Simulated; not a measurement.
TaH₂Cl₃O₂F: molecular dynamics (part 1 of 2)

- system: TaH₂Cl₃O₂F, multiplicity 2
- method: UKS PBE/def2-SVP

It belongs to a series of runs on one base structure; here: dynamics from the highest image of the converged band. Figures and captions count atoms from 1; the log counts them from 0 in places.

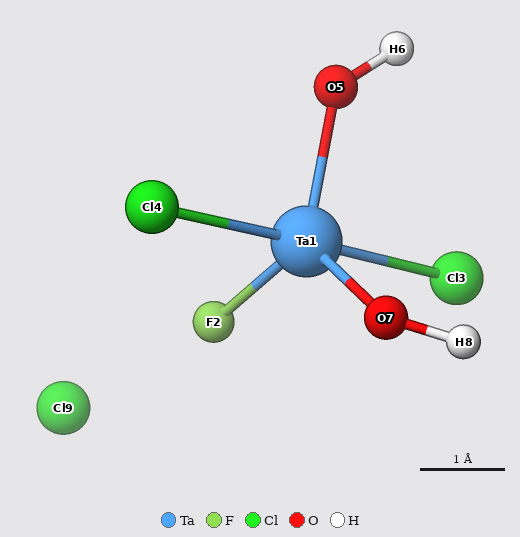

Figure 1. The input geometry (ball-and-stick view, seen at a tilt; atoms are numbered from 1 in the order of the input). Sticks mark near contacts. Bond lengths as drawn: Cl–Ta 2.34 to 2.39 Å, F–Ta 1.90 Å, H–O 0.97 Å and O–Ta 1.89 Å.

**The input**
```yaml
crystal:
  periodic: [false, false, false]
  atoms:
    - { symbol: Ta, position_ang: [-0.090224, -0.015169, -0.013902] }
    - { symbol: F, position_ang: [1.80407, -0.109668, 0.062392] }
    - { symbol: Cl, position_ang: [-0.052765, -0.008168, 2.377511] }
    - { symbol: Cl, position_ang: [0.00788, 0.025845, -2.353936] }
    - { symbol: O, position_ang: [-1.018629, 1.63336, 0.056382] }
    - { symbol: H, position_ang: [-1.392354, 2.118201, 0.814031] }
    - { symbol: O, position_ang: [-1.122659, -1.595499, 0.030886] }
    - { symbol: H, position_ang: [-1.628181, -2.048191, 0.728739] }
    - { symbol: Cl, position_ang: [4.490663, 0.09759, -0.042704] }
magnetization:
  spin_polarized: true
  initial_magnetization: 1
basis:
  gaussian: { orbitals: def2-SVP }
hamiltonian:
  xc: pbe
md:
  timestep: 0.5
  n_steps: 155
  ensemble: nve
  temperature: 100.0
  initial_velocities: maxwell_boltzmann
  seed: 7713
```

Run on 4 threads of Arm Neoverse V2, 24 GiB of memory available, shared host.

Launched with:
```bash
dft run input.yaml --threads 4 --pin off --max-ram 5120MiB --backend cpu --events-out ev --progress --plain --runs-dir out
```

**Log**
```
Engine: dft, aarch64-unknown-linux-gnu
Functional definition: PBE
  parameter kappa = 0.804
  parameter beta = 0.06672455060314922
  exchange = pbe_x(kappa = kappa, mu = beta*pi^2/3)
  correlation = pbe_c(beta = beta)
1439 factors; their error is unknown
mean field evaluation 1: about -45918.0467 eV, gradient 6.1e1 eV
mean field evaluation 2: about -45679.3829 eV, gradient 2.1e2 eV
mean field evaluation 4: about -45928.9325 eV, gradient 2.7e1 eV
mean field evaluation 8: about -45931.4878 eV, gradient 2.6e-1 eV
mean field evaluation 16: about -45931.4096 eV, gradient 5.4e-2 eV
mean field evaluation 32: about -45931.4096 eV, gradient 5.6e-6 eV
mean field evaluation 64: about -45931.3492 eV, gradient 1.0e0 eV
mean field -45931.40956408 eV, -1687.9481680524 hartree, gradient 5.6e-6 eV, S^2 0.751506; 6 other end points of the search recorded, 0 dependent functions left out
the calculation of the forces begins
reference -45931.40962831 eV, -1687.9481704126 hartree; 46, 45 occupied and 92, 93 virtual orbitals, 1439 factors
md step     0: t =     0.00 fs  T =   100.0 K  F+E_penalty+E_count = -45931.40956408 eV  E_kin = 0.090482 eV  conserved = -45931.31908208 eV  (167 SCF iters)
these checks for a lower state are left out or cut short: starts, cluster_reference, orbital_swaps, neighbouring_geometries, increment
1439 factors; their error is unknown
mean field -45931.40894898 eV, -1687.9481454477 hartree, gradient 2.8e-6 eV, S^2 0.751507; 0 other end points of the search recorded, 0 dependent functions left out
the calculation of the forces begins
reference -45931.40901320 eV, -1687.9481478080 hartree; 46, 45 occupied and 92, 93 virtual orbitals, 1439 factors
md step     1: t =     0.50 fs  T =    99.3 K  F+E_penalty+E_count = -45931.40894898 eV  E_kin = 0.089885 eV  conserved = -45931.31906361 eV  (52 SCF iters)
[... from here on the SCF iterations and repeated set-up lines of each step are left out, up to the last step ...]
md step     2: t =     1.00 fs  T =    97.6 K  F+E_penalty+E_count = -45931.40732474 eV  E_kin = 0.088308 eV  conserved = -45931.31901671 eV  (52 SCF iters)
md step     3: t =     1.50 fs  T =    95.5 K  F+E_penalty+E_count = -45931.40541587 eV  E_kin = 0.086451 eV  conserved = -45931.31896443 eV  (52 SCF iters)
md step     4: t =     2.00 fs  T =    94.0 K  F+E_penalty+E_count = -45931.40402933 eV  E_kin = 0.085096 eV  conserved = -45931.31893312 eV  (52 SCF iters)
md step     5: t =     2.50 fs  T =    93.6 K  F+E_penalty+E_count = -45931.40364967 eV  E_kin = 0.084711 eV  conserved = -45931.31893839 eV  (52 SCF iters)
md step     6: t =     3.00 fs  T =    94.2 K  F+E_penalty+E_count = -45931.40419706 eV  E_kin = 0.085220 eV  conserved = -45931.31897716 eV  (52 SCF iters)
md step     7: t =     3.50 fs  T =    95.1 K  F+E_penalty+E_count = -45931.40507443 eV  E_kin = 0.086045 eV  conserved = -45931.31902944 eV  (53 SCF iters)
md step     8: t =     4.00 fs  T =    95.5 K  F+E_penalty+E_count = -45931.40547468 eV  E_kin = 0.086405 eV  conserved = -45931.31906925 eV  (54 SCF iters)
md step     9: t =     4.50 fs  T =    94.7 K  F+E_penalty+E_count = -45931.40478184 eV  E_kin = 0.085704 eV  conserved = -45931.31907763 eV  (53 SCF iters)
md step    10: t =     5.00 fs  T =    92.6 K  F+E_penalty+E_count = -45931.40286604 eV  E_kin = 0.083815 eV  conserved = -45931.31905110 eV  (53 SCF iters)
md step    11: t =     5.50 fs  T =    89.7 K  F+E_penalty+E_count = -45931.40013963 eV  E_kin = 0.081137 eV  conserved = -45931.31900238 eV  (54 SCF iters)
md step    12: t =     6.00 fs  T =    86.7 K  F+E_penalty+E_count = -45931.39735965 eV  E_kin = 0.078405 eV  conserved = -45931.31895433 eV  (53 SCF iters)
md step    13: t =     6.50 fs  T =    84.4 K  F+E_penalty+E_count = -45931.39527236 eV  E_kin = 0.076343 eV  conserved = -45931.31892949 eV  (53 SCF iters)
md step    14: t =     7.00 fs  T =    83.2 K  F+E_penalty+E_count = -45931.39426286 eV  E_kin = 0.075323 eV  conserved = -45931.31893960 eV  (52 SCF iters)
md step    15: t =     7.50 fs  T =    83.1 K  F+E_penalty+E_count = -45931.39417295 eV  E_kin = 0.075193 eV  conserved = -45931.31898003 eV  (53 SCF iters)
md step    16: t =     8.00 fs  T =    83.3 K  F+E_penalty+E_count = -45931.39437553 eV  E_kin = 0.075344 eV  conserved = -45931.31903149 eV  (53 SCF iters)
md step    17: t =     8.50 fs  T =    82.9 K  F+E_penalty+E_count = -45931.39407496 eV  E_kin = 0.075006 eV  conserved = -45931.31906863 eV  (53 SCF iters)
md step    18: t =     9.00 fs  T =    81.4 K  F+E_penalty+E_count = -45931.39269492 eV  E_kin = 0.073622 eV  conserved = -45931.31907320 eV  (53 SCF iters)
md step    19: t =     9.50 fs  T =    78.6 K  F+E_penalty+E_count = -45931.39016497 eV  E_kin = 0.071123 eV  conserved = -45931.31904199 eV  (58 SCF iters)
md step    20: t =    10.00 fs  T =    75.1 K  F+E_penalty+E_count = -45931.38696714 eV  E_kin = 0.067977 eV  conserved = -45931.31898977 eV  (56 SCF iters)
md step    21: t =    10.50 fs  T =    71.8 K  F+E_penalty+E_count = -45931.38390734 eV  E_kin = 0.064965 eV  conserved = -45931.31894230 eV  (56 SCF iters)
md step    22: t =    11.00 fs  T =    69.4 K  F+E_penalty+E_count = -45931.38171800 eV  E_kin = 0.062795 eV  conserved = -45931.31892336 eV  (58 SCF iters)
md step    23: t =    11.50 fs  T =    68.2 K  F+E_penalty+E_count = -45931.38069220 eV  E_kin = 0.061750 eV  conserved = -45931.31894210 eV  (59 SCF iters)
md step    24: t =    12.00 fs  T =    68.0 K  F+E_penalty+E_count = -45931.38054240 eV  E_kin = 0.061554 eV  conserved = -45931.31898834 eV  (59 SCF iters)
md step    25: t =    12.50 fs  T =    68.0 K  F+E_penalty+E_count = -45931.38055618 eV  E_kin = 0.061518 eV  conserved = -45931.31903866 eV  (59 SCF iters)
md step    26: t =    13.00 fs  T =    67.3 K  F+E_penalty+E_count = -45931.37995838 eV  E_kin = 0.060890 eV  conserved = -45931.31906819 eV  (59 SCF iters)
md step    27: t =    13.50 fs  T =    65.5 K  F+E_penalty+E_count = -45931.37829126 eV  E_kin = 0.059228 eV  conserved = -45931.31906364 eV  (59 SCF iters)
md step    28: t =    14.00 fs  T =    62.6 K  F+E_penalty+E_count = -45931.37562661 eV  E_kin = 0.056599 eV  conserved = -45931.31902762 eV  (59 SCF iters)
md step    29: t =    14.50 fs  T =    59.2 K  F+E_penalty+E_count = -45931.37252581 eV  E_kin = 0.053549 eV  conserved = -45931.31897717 eV  (58 SCF iters)
md step    30: t =    15.00 fs  T =    56.2 K  F+E_penalty+E_count = -45931.36977437 eV  E_kin = 0.050839 eV  conserved = -45931.31893572 eV  (55 SCF iters)
md step    31: t =    15.50 fs  T =    54.3 K  F+E_penalty+E_count = -45931.36801540 eV  E_kin = 0.049092 eV  conserved = -45931.31892296 eV  (56 SCF iters)
md step    32: t =    16.00 fs  T =    53.6 K  F+E_penalty+E_count = -45931.36744588 eV  E_kin = 0.048501 eV  conserved = -45931.31894519 eV  (57 SCF iters)
md step    33: t =    16.50 fs  T =    53.9 K  F+E_penalty+E_count = -45931.36771944 eV  E_kin = 0.048727 eV  conserved = -45931.31899212 eV  (56 SCF iters)
md step    34: t =    17.00 fs  T =    54.2 K  F+E_penalty+E_count = -45931.36810615 eV  E_kin = 0.049065 eV  conserved = -45931.31904144 eV  (55 SCF iters)
md step    35: t =    17.50 fs  T =    53.9 K  F+E_penalty+E_count = -45931.36783974 eV  E_kin = 0.048771 eV  conserved = -45931.31906910 eV  (58 SCF iters)
md step    36: t =    18.00 fs  T =    52.4 K  F+E_penalty+E_count = -45931.36649034 eV  E_kin = 0.047429 eV  conserved = -45931.31906107 eV  (57 SCF iters)
md step    37: t =    18.50 fs  T =    49.9 K  F+E_penalty+E_count = -45931.36418086 eV  E_kin = 0.045160 eV  conserved = -45931.31902067 eV  (57 SCF iters)
md step    38: t =    19.00 fs  T =    47.0 K  F+E_penalty+E_count = -45931.36153417 eV  E_kin = 0.042566 eV  conserved = -45931.31896779 eV  (56 SCF iters)
md step    39: t =    19.50 fs  T =    44.7 K  F+E_penalty+E_count = -45931.35936627 eV  E_kin = 0.040437 eV  conserved = -45931.31892897 eV  (56 SCF iters)
md step    40: t =    20.00 fs  T =    43.5 K  F+E_penalty+E_count = -45931.35827604 eV  E_kin = 0.039352 eV  conserved = -45931.31892364 eV  (57 SCF iters)
md step    41: t =    20.50 fs  T =    43.5 K  F+E_penalty+E_count = -45931.35834477 eV  E_kin = 0.039391 eV  conserved = -45931.31895414 eV  (55 SCF iters)
md step    42: t =    21.00 fs  T =    44.3 K  F+E_penalty+E_count = -45931.35910285 eV  E_kin = 0.040099 eV  conserved = -45931.31900426 eV  (55 SCF iters)
md step    43: t =    21.50 fs  T =    45.0 K  F+E_penalty+E_count = -45931.35977581 eV  E_kin = 0.040727 eV  conserved = -45931.31904907 eV  (55 SCF iters)
md step    44: t =    22.00 fs  T =    44.9 K  F+E_penalty+E_count = -45931.35966920 eV  E_kin = 0.040602 eV  conserved = -45931.31906748 eV  (55 SCF iters)
md step    45: t =    22.50 fs  T =    43.6 K  F+E_penalty+E_count = -45931.35849715 eV  E_kin = 0.039446 eV  conserved = -45931.31905163 eV  (55 SCF iters)
md step    46: t =    23.00 fs  T =    41.4 K  F+E_penalty+E_count = -45931.35650644 eV  E_kin = 0.037497 eV  conserved = -45931.31900949 eV  (54 SCF iters)
md step    47: t =    23.50 fs  T =    39.1 K  F+E_penalty+E_count = -45931.35435357 eV  E_kin = 0.035393 eV  conserved = -45931.31896073 eV  (58 SCF iters)
md step    48: t =    24.00 fs  T =    37.4 K  F+E_penalty+E_count = -45931.35279732 eV  E_kin = 0.033869 eV  conserved = -45931.31892816 eV  (57 SCF iters)
md step    49: t =    24.50 fs  T =    36.9 K  F+E_penalty+E_count = -45931.35234356 eV  E_kin = 0.033416 eV  conserved = -45931.31892749 eV  (58 SCF iters)
md step    50: t =    25.00 fs  T =    37.6 K  F+E_penalty+E_count = -45931.35300164 eV  E_kin = 0.034042 eV  conserved = -45931.31895994 eV  (75 SCF iters)
md step    51: t =    25.50 fs  T =    39.0 K  F+E_penalty+E_count = -45931.35426895 eV  E_kin = 0.035259 eV  conserved = -45931.31901032 eV  (57 SCF iters)
md step    52: t =    26.00 fs  T =    40.1 K  F+E_penalty+E_count = -45931.35536346 eV  E_kin = 0.036309 eV  conserved = -45931.31905473 eV  (57 SCF iters)
md step    53: t =    26.50 fs  T =    40.4 K  F+E_penalty+E_count = -45931.35559817 eV  E_kin = 0.036527 eV  conserved = -45931.31907111 eV  (75 SCF iters)
md step    54: t =    27.00 fs  T =    39.4 K  F+E_penalty+E_count = -45931.35472151 eV  E_kin = 0.035671 eV  conserved = -45931.31905074 eV  (75 SCF iters)
md step    55: t =    27.50 fs  T =    37.6 K  F+E_penalty+E_count = -45931.35305023 eV  E_kin = 0.034047 eV  conserved = -45931.31900331 eV  (75 SCF iters)
md step    56: t =    28.00 fs  T =    35.8 K  F+E_penalty+E_count = -45931.35131845 eV  E_kin = 0.032366 eV  conserved = -45931.31895258 eV  (169 SCF iters)
md step    57: t =    28.50 fs  T =    34.7 K  F+E_penalty+E_count = -45931.35031049 eV  E_kin = 0.031386 eV  conserved = -45931.31892425 eV  (76 SCF iters)
md step    58: t =    29.00 fs  T =    34.8 K  F+E_penalty+E_count = -45931.35046514 eV  E_kin = 0.031533 eV  conserved = -45931.31893220 eV  (78 SCF iters)
md step    59: t =    29.50 fs  T =    36.1 K  F+E_penalty+E_count = -45931.35166098 eV  E_kin = 0.032690 eV  conserved = -45931.31897139 eV  (75 SCF iters)
md step    60: t =    30.00 fs  T =    37.9 K  F+E_penalty+E_count = -45931.35329147 eV  E_kin = 0.034270 eV  conserved = -45931.31902129 eV  (77 SCF iters)
md step    61: t =    30.50 fs  T =    39.3 K  F+E_penalty+E_count = -45931.35457820 eV  E_kin = 0.035520 eV  conserved = -45931.31905791 eV  (77 SCF iters)
md step    62: t =    31.00 fs  T =    39.7 K  F+E_penalty+E_count = -45931.35494816 eV  E_kin = 0.035884 eV  conserved = -45931.31906431 eV  (59 SCF iters)
md step    63: t =    31.50 fs  T =    39.0 K  F+E_penalty+E_count = -45931.35429640 eV  E_kin = 0.035258 eV  conserved = -45931.31903841 eV  (58 SCF iters)
md step    64: t =    32.00 fs  T =    37.6 K  F+E_penalty+E_count = -45931.35302211 eV  E_kin = 0.034030 eV  conserved = -45931.31899245 eV  (58 SCF iters)
md step    65: t =    32.50 fs  T =    36.3 K  F+E_penalty+E_count = -45931.35183770 eV  E_kin = 0.032890 eV  conserved = -45931.31894767 eV  (58 SCF iters)
md step    66: t =    33.00 fs  T =    35.9 K  F+E_penalty+E_count = -45931.35143712 eV  E_kin = 0.032512 eV  conserved = -45931.31892518 eV  (58 SCF iters)
md step    67: t =    33.50 fs  T =    36.7 K  F+E_penalty+E_count = -45931.35216730 eV  E_kin = 0.033231 eV  conserved = -45931.31893639 eV  (57 SCF iters)
md step    68: t =    34.00 fs  T =    38.5 K  F+E_penalty+E_count = -45931.35385271 eV  E_kin = 0.034876 eV  conserved = -45931.31897699 eV  (57 SCF iters)
md step    69: t =    34.50 fs  T =    40.7 K  F+E_penalty+E_count = -45931.35586482 eV  E_kin = 0.036837 eV  conserved = -45931.31902801 eV  (72 SCF iters)
md step    70: t =    35.00 fs  T =    42.4 K  F+E_penalty+E_count = -45931.35741729 eV  E_kin = 0.038353 eV  conserved = -45931.31906448 eV  (74 SCF iters)
md step    71: t =    35.50 fs  T =    43.0 K  F+E_penalty+E_count = -45931.35795190 eV  E_kin = 0.038884 eV  conserved = -45931.31906784 eV  (74 SCF iters)
md step    72: t =    36.00 fs  T =    42.4 K  F+E_penalty+E_count = -45931.35742361 eV  E_kin = 0.038388 eV  conserved = -45931.31903562 eV  (60 SCF iters)
md step    73: t =    36.50 fs  T =    41.3 K  F+E_penalty+E_count = -45931.35633382 eV  E_kin = 0.037350 eV  conserved = -45931.31898417 eV  (56 SCF iters)
md step    74: t =    37.00 fs  T =    40.4 K  F+E_penalty+E_count = -45931.35548124 eV  E_kin = 0.036542 eV  conserved = -45931.31893964 eV  (56 SCF iters)
md step    75: t =    37.50 fs  T =    40.5 K  F+E_penalty+E_count = -45931.35555657 eV  E_kin = 0.036632 eV  conserved = -45931.31892460 eV  (52 SCF iters)
md step    76: t =    38.00 fs  T =    41.8 K  F+E_penalty+E_count = -45931.35679320 eV  E_kin = 0.037847 eV  conserved = -45931.31894613 eV  (56 SCF iters)
md step    77: t =    38.50 fs  T =    44.1 K  F+E_penalty+E_count = -45931.35885902 eV  E_kin = 0.039867 eV  conserved = -45931.31899227 eV  (56 SCF iters)
md step    78: t =    39.00 fs  T =    46.4 K  F+E_penalty+E_count = -45931.36103731 eV  E_kin = 0.041998 eV  conserved = -45931.31903981 eV  (58 SCF iters)
md step    79: t =    39.50 fs  T =    48.1 K  F+E_penalty+E_count = -45931.36258507 eV  E_kin = 0.043519 eV  conserved = -45931.31906633 eV  (58 SCF iters)
md step    80: t =    40.00 fs  T =    48.7 K  F+E_penalty+E_count = -45931.36308240 eV  E_kin = 0.044022 eV  conserved = -45931.31906042 eV  (58 SCF iters)
md step    81: t =    40.50 fs  T =    48.2 K  F+E_penalty+E_count = -45931.36261421 eV  E_kin = 0.043589 eV  conserved = -45931.31902550 eV  (58 SCF iters)
md step    82: t =    41.00 fs  T =    47.2 K  F+E_penalty+E_count = -45931.36171846 eV  E_kin = 0.042741 eV  conserved = -45931.31897782 eV  (58 SCF iters)
md step    83: t =    41.50 fs  T =    46.6 K  F+E_penalty+E_count = -45931.36113264 eV  E_kin = 0.042193 eV  conserved = -45931.31893955 eV  (58 SCF iters)
md step    84: t =    42.00 fs  T =    47.0 K  F+E_penalty+E_count = -45931.36144791 eV  E_kin = 0.042519 eV  conserved = -45931.31892923 eV  (58 SCF iters)
md step    85: t =    42.50 fs  T =    48.5 K  F+E_penalty+E_count = -45931.36282131 eV  E_kin = 0.043868 eV  conserved = -45931.31895295 eV  (58 SCF iters)
md step    86: t =    43.00 fs  T =    50.7 K  F+E_penalty+E_count = -45931.36488397 eV  E_kin = 0.045884 eV  conserved = -45931.31900027 eV  (58 SCF iters)
md step    87: t =    43.50 fs  T =    52.9 K  F+E_penalty+E_count = -45931.36690422 eV  E_kin = 0.047856 eV  conserved = -45931.31904857 eV  (57 SCF iters)
md step    88: t =    44.00 fs  T =    54.2 K  F+E_penalty+E_count = -45931.36813985 eV  E_kin = 0.049067 eV  conserved = -45931.31907324 eV  (58 SCF iters)
md step    89: t =    44.50 fs  T =    54.3 K  F+E_penalty+E_count = -45931.36821295 eV  E_kin = 0.049151 eV  conserved = -45931.31906163 eV  (58 SCF iters)
md step    90: t =    45.00 fs  T =    53.4 K  F+E_penalty+E_count = -45931.36730895 eV  E_kin = 0.048290 eV  conserved = -45931.31901897 eV  (58 SCF iters)
md step    91: t =    45.50 fs  T =    52.1 K  F+E_penalty+E_count = -45931.36609108 eV  E_kin = 0.047124 eV  conserved = -45931.31896713 eV  (58 SCF iters)
md step    92: t =    46.00 fs  T =    51.3 K  F+E_penalty+E_count = -45931.36536225 eV  E_kin = 0.046429 eV  conserved = -45931.31893299 eV  (58 SCF iters)
md step    93: t =    46.50 fs  T =    51.6 K  F+E_penalty+E_count = -45931.36565198 eV  E_kin = 0.046718 eV  conserved = -45931.31893374 eV  (58 SCF iters)
md step    94: t =    47.00 fs  T =    53.0 K  F+E_penalty+E_count = -45931.36695098 eV  E_kin = 0.047983 eV  conserved = -45931.31896801 eV  (58 SCF iters)
md step    95: t =    47.50 fs  T =    54.9 K  F+E_penalty+E_count = -45931.36872987 eV  E_kin = 0.049712 eV  conserved = -45931.31901770 eV  (59 SCF iters)
md step    96: t =    48.00 fs  T =    56.5 K  F+E_penalty+E_count = -45931.37021674 eV  E_kin = 0.051158 eV  conserved = -45931.31905841 eV  (60 SCF iters)
md step    97: t =    48.50 fs  T =    57.1 K  F+E_penalty+E_count = -45931.37077558 eV  E_kin = 0.051704 eV  conserved = -45931.31907146 eV  (61 SCF iters)
md step    98: t =    49.00 fs  T =    56.5 K  F+E_penalty+E_count = -45931.37019920 eV  E_kin = 0.051148 eV  conserved = -45931.31905160 eV  (55 SCF iters)
md step    99: t =    49.50 fs  T =    55.0 K  F+E_penalty+E_count = -45931.36879390 eV  E_kin = 0.049786 eV  conserved = -45931.31900826 eV  (54 SCF iters)
md step   100: t =    50.00 fs  T =    53.3 K  F+E_penalty+E_count = -45931.36723253 eV  E_kin = 0.048271 eV  conserved = -45931.31896133 eV  (54 SCF iters)
md step   101: t =    50.50 fs  T =    52.3 K  F+E_penalty+E_count = -45931.36624352 eV  E_kin = 0.047311 eV  conserved = -45931.31893282 eV  (73 SCF iters)
md step   102: t =    51.00 fs  T =    52.3 K  F+E_penalty+E_count = -45931.36626745 eV  E_kin = 0.047330 eV  conserved = -45931.31893704 eV  (73 SCF iters)
md step   103: t =    51.50 fs  T =    53.3 K  F+E_penalty+E_count = -45931.36723651 eV  E_kin = 0.048264 eV  conserved = -45931.31897296 eV  (55 SCF iters)
md step   104: t =    52.00 fs  T =    54.8 K  F+E_penalty+E_count = -45931.36859188 eV  E_kin = 0.049568 eV  conserved = -45931.31902380 eV  (54 SCF iters)
md step   105: t =    52.50 fs  T =    55.8 K  F+E_penalty+E_count = -45931.36954751 eV  E_kin = 0.050483 eV  conserved = -45931.31906407 eV  (55 SCF iters)
md step   106: t =    53.00 fs  T =    55.7 K  F+E_penalty+E_count = -45931.36948275 eV  E_kin = 0.050410 eV  conserved = -45931.31907276 eV  (72 SCF iters)
md step   107: t =    53.50 fs  T =    54.4 K  F+E_penalty+E_count = -45931.36826542 eV  E_kin = 0.049221 eV  conserved = -45931.31904463 eV  (73 SCF iters)
md step   108: t =    54.00 fs  T =    52.3 K  F+E_penalty+E_count = -45931.36633065 eV  E_kin = 0.047337 eV  conserved = -45931.31899373 eV  (72 SCF iters)
md step   109: t =    54.50 fs  T =    50.3 K  F+E_penalty+E_count = -45931.36446351 eV  E_kin = 0.045517 eV  conserved = -45931.31894638 eV  (72 SCF iters)
md step   110: t =    55.00 fs  T =    49.1 K  F+E_penalty+E_count = -45931.36339462 eV  E_kin = 0.044468 eV  conserved = -45931.31892688 eV  (72 SCF iters)
md step   111: t =    55.50 fs  T =    49.2 K  F+E_penalty+E_count = -45931.36342679 eV  E_kin = 0.044482 eV  conserved = -45931.31894434 eV  (166 SCF iters)
md step   112: t =    56.00 fs  T =    50.1 K  F+E_penalty+E_count = -45931.36429345 eV  E_kin = 0.045305 eV  conserved = -45931.31898850 eV  (72 SCF iters)
md step   113: t =    56.50 fs  T =    51.1 K  F+E_penalty+E_count = -45931.36531351 eV  E_kin = 0.046277 eV  conserved = -45931.31903657 eV  (72 SCF iters)
md step   114: t =    57.00 fs  T =    51.6 K  F+E_penalty+E_count = -45931.36574235 eV  E_kin = 0.046677 eV  conserved = -45931.31906543 eV  (72 SCF iters)
md step   115: t =    57.50 fs  T =    50.9 K  F+E_penalty+E_count = -45931.36513202 eV  E_kin = 0.046070 eV  conserved = -45931.31906216 eV  (71 SCF iters)
```

The PBE/def2-SVP dynamics run behind this (9 atoms in its input) needed 16 min (wall time) on 4 threads of Arm Neoverse V2. The machine was shared, and the program was a development build.
